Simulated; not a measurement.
# 1T-MgF2 monolayer in a perpendicular field, part 2 of 4

Aim: how the 1T-MgF2 monolayer screens a field along its normal, and what the field does to its bands. A positive field points along +c.

Plane-wave DFT, PBE-D3(BJ), built-in PAW (the session's first sound run).

So far. Step 2 (Relaxation): The lattice constant a goes from 3.100 to 3.095 Å.

### 3. Single point, field 0, start network

A sawtooth potential applies the field, turning back in the middle of the vacuum. With the dipole correction the typed value is the field outside the slab. The induced dipole is small, so the SCF threshold is tight.

The cell differs from the one that the last finished run ended in (c 34.589 → 19.893 Å).

Contents of input.yaml:

```yaml
crystal:
  lattice:
    - [3.0949034592, 0.0, 0.0]
    - [-1.5474517296, 2.6802650179, 0.0]
    - [0.0, 0.0, 19.8928449848]
  atoms:
    - { symbol: F, position: [0.6666666667, 0.3333333333, 0.4524239749] }
    - { symbol: Mg, position: [0.0, 0.0, 0.5] }
    - { symbol: F, position: [0.3333333333, 0.6666666667, 0.5475760251] }
kpoints:
  mp_grid: { grid: [18, 18, 1] }
  band_path:
    path: [[0, 0, 0], [0.5, 0, 0], [0.33333333, 0.33333333, 0], [0, 0, 0]]
    npoints: 16
hamiltonian:
  xc: pbe
  dispersion: d3bj
scf:
  occupations: { method: fermi_dirac, width: 0.02585 }
  convergence: { dr2_threshold: 1.0e-10 }
efield:
  axis: 3
  dipole_correction: true
  ramp_position: 0.97
  ramp_width: 0.06
  amplitude: 0
output:
  dos: { projected: true, e_range: [-6, 5] }
  bader: true
  write_potential: true
  write_density: true
  volumetric_format: npy
  elf: true
```

On the command line:

```sh
$ dft run input.yaml --threads 2 --pin off --max-ram 3072MiB --backend cpu --events-out ev --progress --plain --runs-dir out
```

Numbers of over 12 decimals in the logs are rounded to 6 here.

What it wrote:

```text
[...]
Crystal: 3 atoms, lattice volume = 165.014 Å³
Basis set: ecut = 420 eV, 3187 PW (Γ)
Bands: 16, of which v1, the nominal top of the filled ones, is band 12 counted from 1 (11 counted from 0)
Symmetry: 6 space group operations
k-points: 37 of 324 (time reversal used)
[...]
SCF iter   1: F=—  HF=-3545.481598 eV  |F-HF|=—  |Δ(HF+E_count)|=         —  Δρ=7.32e-4  dr2=2.14e-3  ethr=1.77e-3  p=0.000 e·Å  D=9.98e-14 V/Å  ΔV_dip=-0.00 eV  dr2_dipole=1.33e-10  V_vac-E_F(+/−)=5.64/5.64 eV  ⟨swp⟩=7.4  Hψ=3644  notcnv=0
efield: sawtooth ramp at fractional position 0.9700 (set: `efield.ramp_position`, or a place that a band, a saddle search or an elastic batch's reference lends), width 0.0600; the density the first Hamiltonian is built on has a dipole p = 0.000 e·Å; the dipole correction subtracts the counter field D = 9.98e-14 V/Å, which shifts the + side's vacuum level by -0.00 eV against the − side's; the planar-averaged density in the ramp window peaks in size at 6.2e-6 e/Å³
[...]
SCF iter   2: F=—  HF=-3545.482338 eV  |F-HF|=—  |Δ(HF+E_count)|=   7.40e-4  Δρ=4.47e-4  dr2=3.55e-4  ethr=8.92e-6  p=-0.000 e·Å  D=-8.54e-6 V/Å  ΔV_dip=0.00 eV  dr2_dipole=1.66e-10  V_vac-E_F(+/−)=5.83/5.83 eV  ⟨swp⟩=3.4  Hψ=1665  notcnv=0
[...]
SCF iter   9: F=-3545.482344 eV  HF=-3545.482344 eV  |F-HF|=3.18e-12  |Δ(HF+E_count)|=  5.09e-11  Δρ=7.13e-8  dr2=4.32e-12  ethr=1.00e-12  p=-0.000 e·Å  D=-7.00e-8 V/Å  ΔV_dip=0.00 eV  dr2_dipole=3.74e-14  V_vac-E_F(+/−)=5.98/5.98 eV  ⟨swp⟩=4.8  Hψ=1880  notcnv=0
SCF 1 converged in 9 iterations: F = -3545.482344 eV  dr2 = 4.32e-12
[...]
NSCF: frozen V_eff on 49 k-points
efield: sawtooth ramp at fractional position 0.9700 (kept from the solve that this one continues, or follows in the run), width 0.0600; the density the first Hamiltonian is built on has a dipole p = -0.000 e·Å; the dipole correction subtracts the counter field D = -7.00e-8 V/Å, which shifts the + side's vacuum level by +0.00 eV against the − side's; the planar-averaged density in the ramp window peaks in size at 7.1e-7 e/Å³
WARN: The output density's exchange-correlation potential varies sharply where the density is thin. Do not read a vacuum level from v_tot or v_xc, or from such a field of the output density. On a cell that repeats whose density bears no net charge and no dipole along the vacuum's axis use v_es (v_loc + v_h of the components); under efield.dipole_correction with no amplitude use v_es + v_field, which holds any externa [...]
SCF converged after 9 iterations
Free energy (F): -3545.482344 eV
[...]
Internal energy: -3545.482344 eV  (E = F + TS)
E sigma→0 (E₀):  -3545.482344 eV
Fermi energy:    -3.617418 eV
Dipole field:    D = 0.000000 V/Å  (p = 0.000000 e·Å, saw-weighted, corrected)
Work function:   Φ+ = 5.9759 eV   Φ− = 5.9758 eV
Levels:          The Fermi level and band energies are counted from a zero that moves with the ramp; work functions are not
[...]
--- Band table (eV; the first three rows and the last of 37) ---
  k-point 0: bands = [... 8 lower, -8.4390, -7.8023, -7.8023, -7.6596, 0.0800, 1.6074, 2.3185, 3.0439]
  k-point 1: bands = [... 8 lower, -8.4503, -7.8513, -7.8082, -7.6188, 0.1855, 1.6701, 2.3842, 3.1106]
  k-point 2: bands = [... 8 lower, -8.4823, -7.9777, -7.8251, -7.5369, 0.4878, 1.8573, 2.5811, 3.3096]
  k-point 36: bands = [... 8 lower, -9.5762, -8.4702, -7.6868, -7.6868, 6.2176, 6.7428, 6.7428, 7.0509]
--- Bader charges: 3 sites ---
  site symbol  charge [e]  shift [e]
     0      F     -0.8854     0.0025
     1     Mg      1.7708     0.0051
     2      F     -0.8854     0.0025
  estimated error of the sums over rays = 3.0e-4 e
```

Elapsed: 14 s, on 2 threads of AMD EPYC 7B13 (Zen 3), shared host; peak memory 0.52 GiB.

This step gave:

```
dipole along the normal            : 1.97e-7 e·Å
gap along the path                 : 7.498 eV
smallest direct gap along the path : 7.740 eV
ionisation energy, upper face      : 9.776 eV
electron affinity, upper face      : 2.278 eV
gap, the smaller of path and mesh  : 7.498 eV
```

Running mean over a fixed 2.5 Å (it still follows the layers) of the planar mean; the ramp of the sawtooth is left out. The electron's electrostatic potential energy less the Fermi level by z:

| z (Å) | electron's electrostatic potential energy less the Fermi level (eV) |
| --- | --- |
| 3 | 5.98 |
| 4 | 5.98 |
| 5 | 5.98 |
| 6 | 5.97 |
| 7 | 5.84 |
| 8 | 2.69 |
| 9 | -3.48 |
| 10 | -7.19 |
| 11 | -2.81 |
| 12 | 3.23 |
| 13 | 5.89 |
| 14 | 5.97 |
| 15 | 5.98 |
| 16 | 5.98 |
| 17 | 5.98 |

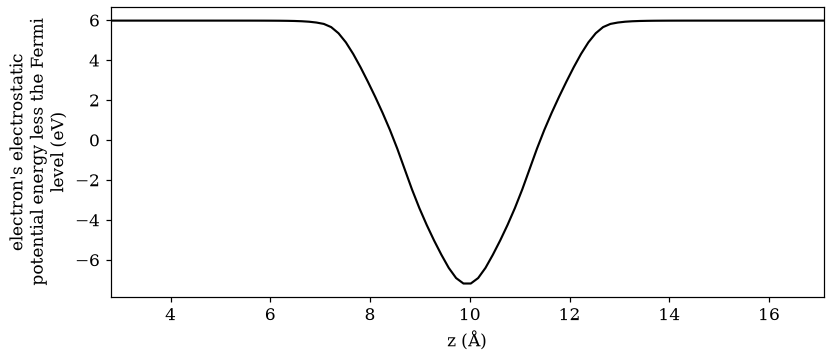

Electron's electrostatic potential energy less the Fermi level against z.

The density of states has structure finer than the step of the table below, so its rows give means over 0.5 eV, whole bins alone (the curve runs from -6 to 5 eV). Peaks (eV: height): -5.97: 16.3, -5.17: 5.79, -4.54: 13.0, -4.37: 19.5, -3.82: 17.2.

Density of states against energy, zero at the Fermi level of the run, which the smearing sets inside the gap; means over each step:

| energy (eV) | density of states (states/eV a cell) |
| --- | --- |
| -5.5 | 2.35 |
| -5.0 | 2.84 |
| -4.5 | 6.89 |
| -4.0 | 4.90 |
| -3.5 | 0 |
| -3.0 | 0 |
| -2.5 | 0 |
| -2.0 | 0 |
| -1.5 | 0 |
| -1.0 | 0 |
| -0.5 | 0 |
| 0.0 | 0 |
| 0.5 | 0 |
| 1.0 | 0 |
| 1.5 | 0 |
| 2.0 | 0 |
| 2.5 | 0 |
| 3.0 | 0 |
| 3.5 | 0.0100 |
| 4.0 | 0.225 |
| 4.5 | 0.250 |

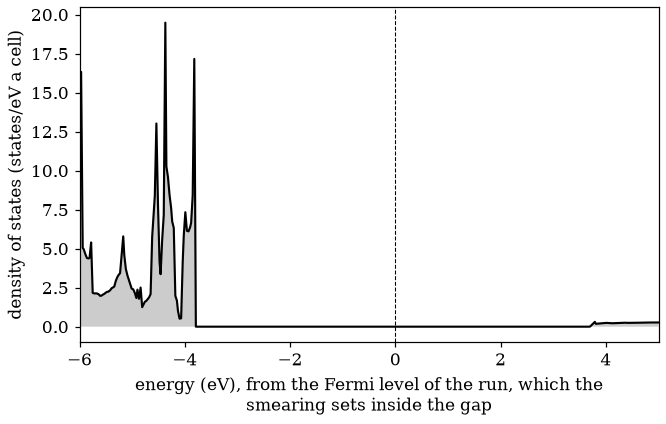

Density of states against energy.

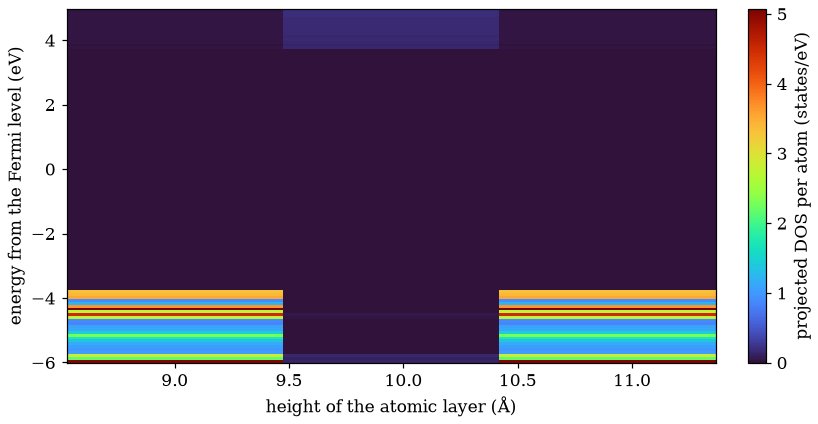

Projected DOS per atom over height of the atomic layer and energy from the Fermi level. Layers: F Mg F from below.

Electronic bands along the path, in eV, zero at the Fermi level of the run, which the smearing sets inside the gap:

| point | band 9 | band 10 | band 11 | band 12 | band 13 | band 14 | band 15 | band 16 |
| --- | --- | --- | --- | --- | --- | --- | --- | --- |
| Γ | -4.82 | -4.18 | -4.18 | -4.04 | 3.70 | 5.22 | 5.94 | 6.66 |
| M | -5.16 | -4.39 | -4.32 | -4.07 | 8.79 | 9.09 | 9.71 | 9.94 |
| K | -5.96 | -4.85 | -4.07 | -4.07 | 9.84 | 10.36 | 10.36 | 10.67 |
| Γ | -4.82 | -4.18 | -4.18 | -4.04 | 3.70 | 5.22 | 5.94 | 6.66 |

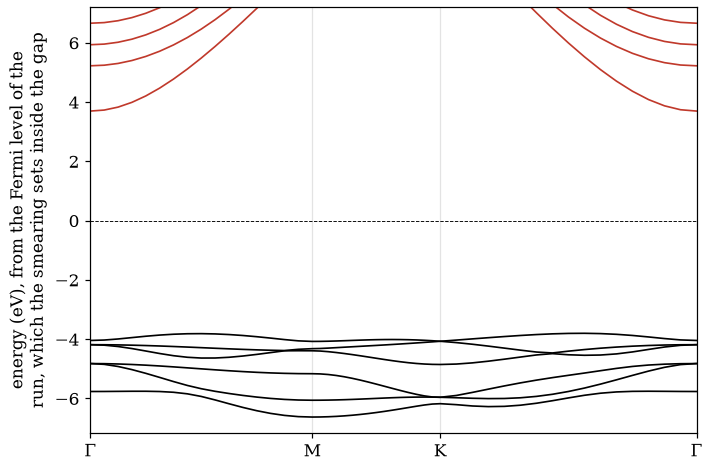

Electronic bands along the path; lines of filled and empty bands in two colours.

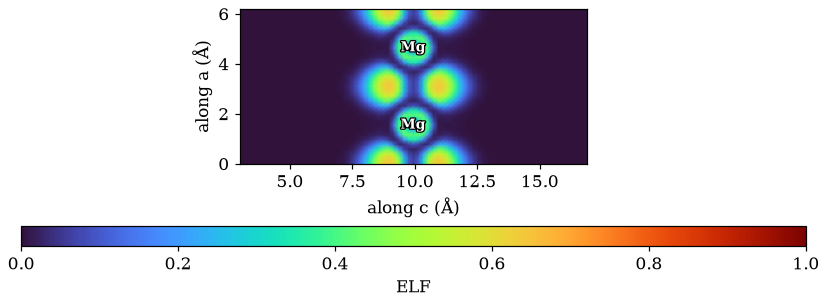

ELF in the ca plane at fractional y = 0.000, with atoms of Mg within 0.2 Å of it. It is the smooth field of the valence electrons, not physical close to the nuclei. The map starts off the cell's origin, so that atoms lie inside it. The far vacuum is left out of the map.

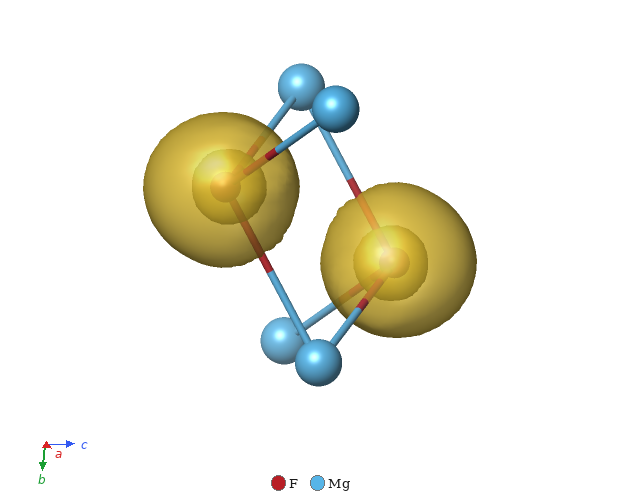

Surface of ELF = 0.75.

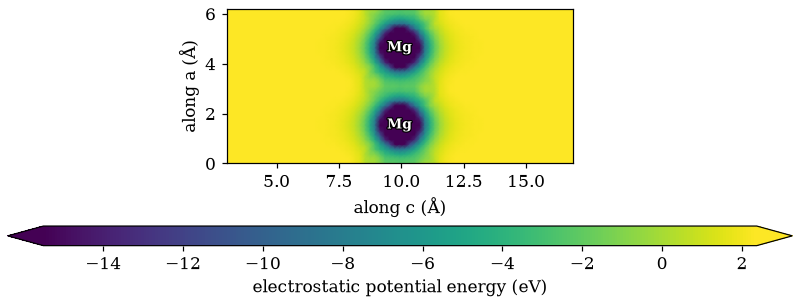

Electrostatic potential energy in the ca plane at fractional y = 0.000, with atoms of Mg within 0.2 Å of it. With pseudopotentials it is smooth inside the atoms' cores, unlike the true potential. The map starts off the cell's origin, so that atoms lie inside it. The far vacuum is left out of the map.

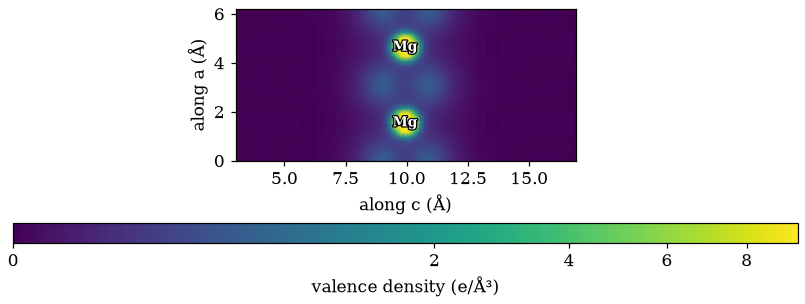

Valence density in the ca plane at fractional y = 0.000, with atoms of Mg within 0.2 Å of it. It is the smooth field of the valence electrons, not physical close to the nuclei. The map starts off the cell's origin, so that atoms lie inside it. The colour scale is stretched toward low values. The far vacuum is left out of the map.

The gap is 7.50 eV, with the valence edge 9.78 eV and the conduction edge 2.28 eV under the upper vacuum level.

### 4. Single point, field 0.1 V/Å

input.yaml: that of step 3 with these lines changed.

```diff
@@ -23,8 +23,6 @@
   dipole_correction: true
-  ramp_position: 0.97
-  ramp_width: 0.06
-  amplitude: 0
+  ramp_position: 0.913
+  ramp_width: 0.1739
+  amplitude: 0.1
 output:
-  dos: { projected: true, e_range: [-6, 5] }
-  bader: true
   write_potential: true
@@ -32,2 +30 @@
   volumetric_format: npy
-  elf: true
```

What it wrote:

```text
[...]
Crystal: 3 atoms, lattice volume = 165.014 Å³
Basis set: ecut = 420 eV, 3187 PW (Γ)
Bands: 16, of which v1, the nominal top of the filled ones, is band 12 counted from 1 (11 counted from 0)
Symmetry: 6 space group operations
k-points: 37 of 324 (time reversal used)
[...]
--- Band table (eV; the first three rows and the last of 37) ---
  k-point 0: bands = [... 8 lower, -8.4417, -7.7999, -7.7999, -7.6588, 0.0718, 1.5629, 2.1578, 3.0759]
  k-point 1: bands = [... 8 lower, -8.4530, -7.8491, -7.8058, -7.6180, 0.1769, 1.6265, 2.2231, 3.1418]
  k-point 2: bands = [... 8 lower, -8.4849, -7.9756, -7.8228, -7.5362, 0.4778, 1.8164, 2.4185, 3.3388]
  k-point 36: bands = [... 8 lower, -9.5578, -8.4691, -7.7076, -7.6650, 6.2088, 6.6905, 6.7882, 7.0530]
[key lines of the parts left out:]
SCF converged after 10 iterations
Free energy (F): -3545.482816 eV
Fermi energy:    -3.621142 eV
Dipole field:    D = 0.010363 V/Å  (p = 0.009450 e·Å, saw-weighted, corrected)
```

Elapsed: 7.3 s, on 2 threads; peak memory 0.49 GiB.

The dipole is 0.00945 e·Å, and the gap 7.489 eV.

### 5. Atoms held, field -0.1 V/Å

input.yaml: that of step 4 with these lines changed.

```diff
@@ -25,3 +25,3 @@
   ramp_width: 0.1739
-  amplitude: 0.1
+  amplitude: -0.1
 output:
```

What it wrote:

```text
[...]
Crystal: 3 atoms, lattice volume = 165.014 Å³
Basis set: ecut = 420 eV, 3187 PW (Γ)
Bands: 16, of which v1, the nominal top of the filled ones, is band 12 counted from 1 (11 counted from 0)
Symmetry: 6 space group operations
k-points: 37 of 324 (time reversal used)
[...]
--- Band table (eV; the first three rows and the last of 37) ---
  k-point 0: bands = [... 8 lower, -8.4419, -7.8001, -7.8001, -7.6589, 0.0716, 1.5628, 2.1580, 3.0760]
  k-point 1: bands = [... 8 lower, -8.4531, -7.8493, -7.8060, -7.6181, 0.1767, 1.6264, 2.2232, 3.1419]
  k-point 2: bands = [... 8 lower, -8.4851, -7.9758, -7.8230, -7.5363, 0.4777, 1.8162, 2.4186, 3.3389]
  k-point 36: bands = [... 8 lower, -9.5580, -8.4693, -7.7078, -7.6652, 6.2086, 6.6903, 6.7880, 7.0529]
[key lines of the parts left out:]
SCF converged after 10 iterations
Free energy (F): -3545.482816 eV
Fermi energy:    -3.621320 eV
Dipole field:    D = -0.010363 V/Å  (p = -0.009450 e·Å, saw-weighted, corrected)
```

The job ended after 6.8 s (2 threads; peak memory 0.49 GiB).

The dipole is -0.00945 e·Å, and the gap 7.489 eV.

### 6. Single point, field 0.2 V/Å

input.yaml: that of step 5 with these lines changed.

```diff
@@ -25,3 +25,3 @@
   ramp_width: 0.1739
-  amplitude: -0.1
+  amplitude: 0.2
 output:
```

What it wrote:

```text
[...]
Crystal: 3 atoms, lattice volume = 165.014 Å³
Basis set: ecut = 420 eV, 3187 PW (Γ)
Bands: 16, of which v1, the nominal top of the filled ones, is band 12 counted from 1 (11 counted from 0)
Symmetry: 6 space group operations
k-points: 37 of 324 (time reversal used)
[...]
--- Band table (eV; the first three rows and the last of 37) ---
  k-point 0: bands = [... 8 lower, -8.4498, -7.7930, -7.7930, -7.6564, 0.0459, 1.3878, 1.9055, 2.9637]
  k-point 1: bands = [... 8 lower, -8.4610, -7.8426, -7.7990, -7.6156, 0.1497, 1.4538, 1.9697, 3.0304]
  k-point 2: bands = [... 8 lower, -8.4928, -7.9695, -7.8161, -7.5340, 0.4466, 1.6514, 2.1615, 3.2293]
  k-point 36: bands = [... 8 lower, -9.5414, -8.4659, -7.7274, -7.6423, 6.1826, 6.6309, 6.8263, 7.0582]
[key lines of the parts left out:]
SCF converged after 10 iterations
Free energy (F): -3545.484234 eV
Fermi energy:    -3.632934 eV
Dipole field:    D = 0.020729 V/Å  (p = 0.018903 e·Å, saw-weighted, corrected)
```

Elapsed: 6.9 s, on 2 threads; peak memory 0.49 GiB.

The dipole is 0.0189 e·Å, and the gap 7.461 eV.

### 7. Single point, field -0.2 V/Å

input.yaml: that of step 6 with these lines changed.

```diff
@@ -25,3 +25,3 @@
   ramp_width: 0.1739
-  amplitude: 0.2
+  amplitude: -0.2
 output:
```

What it wrote:

```text
[...]
Crystal: 3 atoms, lattice volume = 165.014 Å³
Basis set: ecut = 420 eV, 3187 PW (Γ)
Bands: 16, of which v1, the nominal top of the filled ones, is band 12 counted from 1 (11 counted from 0)
Symmetry: 6 space group operations
k-points: 37 of 324 (time reversal used)
[...]
--- Band table (eV; the first three rows and the last of 37) ---
  k-point 0: bands = [... 8 lower, -8.4502, -7.7934, -7.7934, -7.6567, 0.0456, 1.3876, 1.9055, 2.9638]
  k-point 1: bands = [... 8 lower, -8.4614, -7.8430, -7.7993, -7.6159, 0.1493, 1.4536, 1.9698, 3.0306]
  k-point 2: bands = [... 8 lower, -8.4931, -7.9698, -7.8165, -7.5344, 0.4462, 1.6512, 2.1616, 3.2295]
  k-point 36: bands = [... 8 lower, -9.5418, -8.4663, -7.7277, -7.6427, 6.1823, 6.6306, 6.8260, 7.0579]
[key lines of the parts left out:]
SCF converged after 10 iterations
Free energy (F): -3545.484234 eV
Fermi energy:    -3.633290 eV
Dipole field:    D = -0.020729 V/Å  (p = -0.018903 e·Å, saw-weighted, corrected)
```

Run time: 6.6 s. Hardware: 2 threads; peak memory 0.49 GiB; 13 s of CPU time.

The dipole is -0.0189 e·Å, and the gap 7.461 eV.

### 8. Atoms held, field 0.35 V/Å

input.yaml: that of step 7 with these lines changed.

```diff
@@ -23,6 +23,8 @@
   dipole_correction: true
-  ramp_position: 0.913
-  ramp_width: 0.1739
-  amplitude: -0.2
+  ramp_position: 0.8836
+  ramp_width: 0.2328
+  amplitude: 0.35
 output:
+  dos: { projected: true, e_range: [-6, 5] }
+  bader: true
   write_potential: true
@@ -30 +32,2 @@
   volumetric_format: npy
+  elf: true
```

What it wrote:

```text
[...]
Crystal: 3 atoms, lattice volume = 165.014 Å³
Basis set: ecut = 420 eV, 3187 PW (Γ)
Bands: 16, of which v1, the nominal top of the filled ones, is band 12 counted from 1 (11 counted from 0)
Symmetry: 6 space group operations
k-points: 37 of 324 (time reversal used)
[...]
k-point 2: bands = [... 8 lower, -8.5141, -7.9536, -7.7990, -7.5286, 0.3493, 1.2119, 1.9882, 3.0744]
  k-point 36: bands = [... 8 lower, -9.5210, -8.4578, -7.7553, -7.6073, 6.1121, 6.5246, 6.8648, 7.0631]
--- Bader charges: 3 sites ---
  site symbol  charge [e]  shift [e]
     0      F     -0.8891     0.0025
     1     Mg      1.7708     0.0051
     2      F     -0.8817     0.0026
  estimated error of the sums over rays = 3.1e-4 e
[key lines of the parts left out:]
SCF converged after 10 iterations
Free energy (F): -3545.488133 eV
Fermi energy:    -3.669836 eV
Dipole field:    D = 0.036288 V/Å  (p = 0.033092 e·Å, saw-weighted, corrected)
```

It took 14 s on 2 threads; peak memory 0.5 GiB.

The dipole is 0.0331 e·Å, and the gap 7.376 eV.

(Continued in part 3 of 4.)

[Logs are printed without paths, hosts, clocks, repeated set-up lines and the standing remarks that a program may print on its own settings, such as how far it seeks lower states.]

[Hosts, paths, dates, database ids (printed as entryN), source tags and the programs' standing remarks are cut or masked in the printed files.]

[Maps of the electrostatic potential energy from the program leave out the sawtooth potential of an applied field or a dipole correction, so their vacuum need not be flat; planar profiles and work functions include it.]
